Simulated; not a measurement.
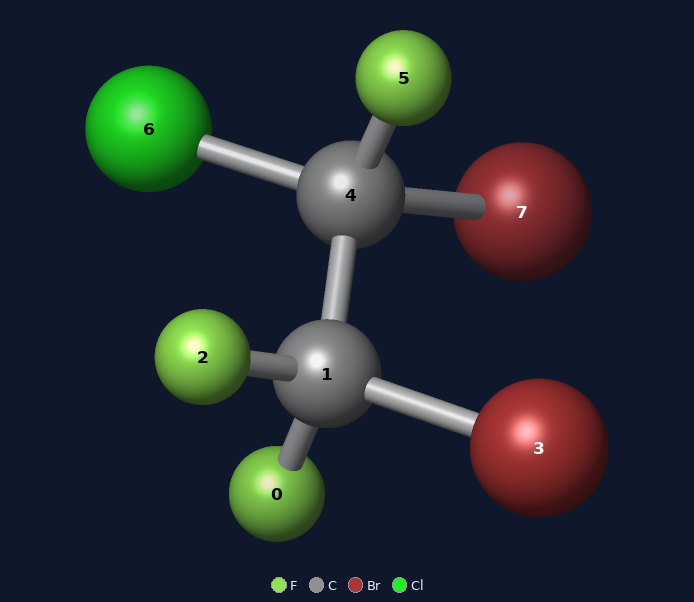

The structure as it stands in the input. Atoms are numbered from 0, in the order of the input.

The calculation was set up as follows.

```yaml
crystal:
  periodic: [false, false, false]
  atoms:
    - {symbol: F, position_ang: [1.441049, -0.784930, -0.610066]}
    - {symbol: C, position_ang: [0.269622, -0.172928, -0.723579]}
    - {symbol: F, position_ang: [0.428548, 0.902291, -1.492284]}
    - {symbol: Br, position_ang: [-1.003178, -1.353539, -1.576268]}
    - {symbol: C, position_ang: [-0.228130, 0.289016, 0.677120]}
    - {symbol: F, position_ang: [-1.415540, 0.881037, 0.526434]}
    - {symbol: Cl, position_ang: [0.916490, 1.453576, 1.325839]}
    - {symbol: Br, position_ang: [-0.408873, -1.214535, 1.872794]}
basis:
  gaussian: {orbitals: "6-31G*"}
hamiltonian: {xc: {name: PBE}}
md: {timestep: 1 fs, n_steps: 20, ensemble: nvt_nose_hoover, temperature: 700, initial_velocities: maxwell_boltzmann, seed: 394}
```

It was started with:

```sh
dft run in.yaml --threads 2 --pin off --events-out ev --progress --plain --max-ram 31744MiB --backend cpu
```

Output (its end):

```
mean field -162785.90069522 eV, -5982.2715103027 hartree, gradient 1.2e-5 eV, S^2 0.000000; 1 other end points of the search recorded, 0 dependent functions left out
the calculation of the forces begins
reference -162785.90072420 eV, -5982.2715113678 hartree; 63, 63 occupied and 101, 101 virtual orbitals, 1637 factors
md step    20: t =    20.00 fs  T =   305.4 K  F+E_penalty+E_count = -162785.90069522 eV  E_kin = 0.236877 eV  conserved = -162785.66676237 eV  (51 SCF iters)
Total energy: -162785.90072420 eV, -5982.2715113678 hartree
Atom 0 at     1.501597    -0.809592    -0.539507 Å, force    -1.015191     1.137662    -0.639547 eV/Å
Atom 1 at     0.312287    -0.152520    -0.743996 Å, force    -0.117005     0.686156    -0.086880 eV/Å
Atom 2 at     0.406285     0.976439    -1.574474 Å, force     0.569014    -1.527259     1.045279 eV/Å
Atom 3 at    -1.004080    -1.334124    -1.509464 Å, force    -0.169248    -0.611041    -0.866543 eV/Å
Atom 4 at    -0.302050     0.322502     0.622523 Å, force     1.978748    -0.928119     0.311929 eV/Å
Atom 5 at    -1.521222     0.792461     0.434125 Å, force    -0.123968     1.069977     0.172523 eV/Å
Atom 6 at     0.983274     1.444130     1.334394 Å, force    -1.023929     0.219236    -0.213672 eV/Å
Atom 7 at    -0.416877    -1.228566     1.838184 Å, force    -0.098422    -0.046612     0.276911 eV/Å
Dipole moment:    -0.063682    -0.031927    -0.013874 e Å
```

The run converged.

The calculation behind this (8 atoms in its input) took 70 s on 2 threads of AMD EPYC 7R13. The host was shared, so the time is rough. The program was a development build.
